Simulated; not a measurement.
## Electronic structure of FGeHI (SMILES [F][GeH][I]) (doublet) in real space

Input

```
crystal:
  periodic: [false, false, false]
  atoms:
    - {symbol: F, position_ang: [-1.455477, -0.233736, 0.778659]}
    - {symbol: Ge, position_ang: [0.014007, 0.509372, 0.211967]}
    - {symbol: I, position_ang: [1.798468, -1.255869, 0.249113]}
    - {symbol: H, position_ang: [-0.301398, 0.920033, -1.260038]}
basis:
  gaussian: {orbitals: def2-TZVPP}
magnetization: {spin_polarized: true, initial_magnetization: 1}
hamiltonian: {xc: pbe0, dispersion: d4}
output: {orbitals: {seedname: orbitals}}
```

Run with:

```sh
dft run in.yaml --threads 4 --pin off --events-out ev --progress --plain --max-ram 10444MiB
```

Geometry: PBE0-D4/def2-TZVP; core potentials replace the inner electrons of I.

Theory: UKS PBE0-D4/def2-TZVPP.

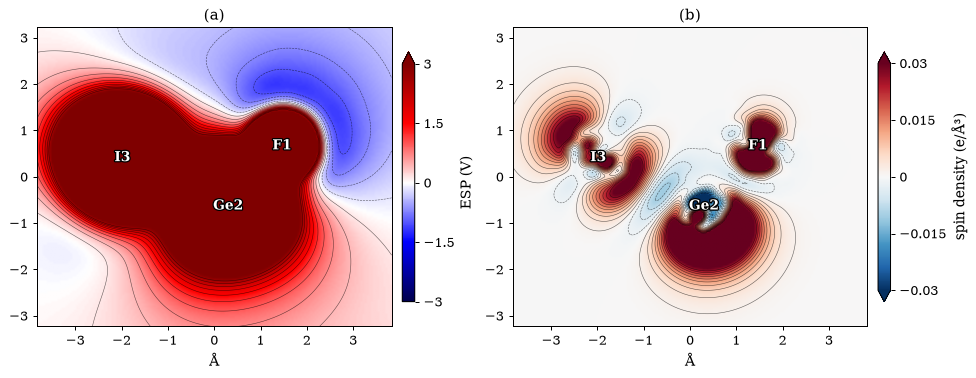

Figure 1. (a) electrostatic potential; (b) spin density (α minus β) on the plane of atoms F1, Ge2 and I3.

> Describe what can be read from this map.

- Atoms in the plane: F, Ge and I.
- The unpaired spin (1 electron) lies mostly on Ge2 (about 0.6), I3 (about 0.2) and H4 (about 0.1), in electrons by Hirshfeld's partition.
- In this plane, outside the dense part of the molecule, the potential is most negative (−1.2 V) near F1.

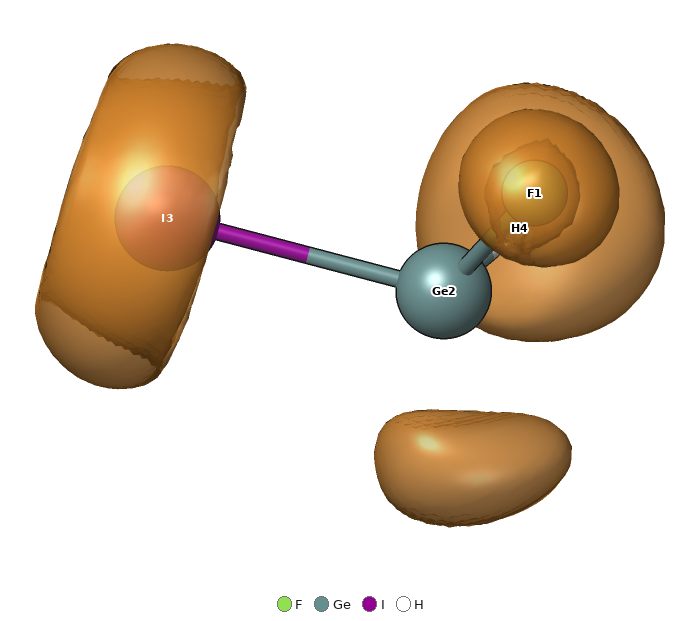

Figure 2. Isosurface of the ELF at 0.8 (orange), seen from one side. Only the valence region is drawn (cores and ρ < 0.01 e/Å³ removed).

> Where are the electrons localised?

The ELF exceeds this value in one region around a hydrogen nucleus, one ring or bowl of non-bonding electrons around I, one lobe on Ge, pointing away from the bonds (non-bonding electrons) and one region wrapped around F (its valence shell).


Ge–F (1.74 Å): the ELF peaks at about 0.80 in the valence shell of F, 0.5 Å from its nucleus, and is about 0.25 at the midpoint. Ge–I (2.51 Å): the ELF peaks at about 0.75 in the valence shell of I, 1.3 Å from its nucleus, and is about 0.75 at the midpoint.

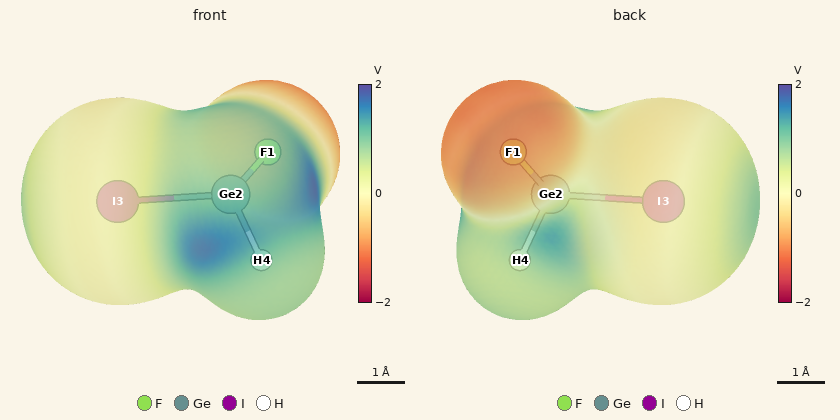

Figure 3. The electrostatic potential painted on the density surface at 0.002 e/bohr³, seen from the front and from behind; the colour scale runs from red (negative) to blue (positive).

> Which sites attract a positive test charge, and which a negative one?

A positive charge is drawn to the negative regions and a negative charge to the positive ones. The most negative region (about −1.1 V) lies over F1, the most positive (about +1.7 V) over Ge2. I3 shows a σ-hole: about +0.9 V at the tip opposite its bond, against about −0.1 V on its flanks.

A run of the PBE0-D4/def2-TZVPP single point behind this (4 atoms in its input) took 2.1 s (wall time) on 4 threads of Arm Neoverse V2. The host was shared, so the time is rough. The program was a development build.
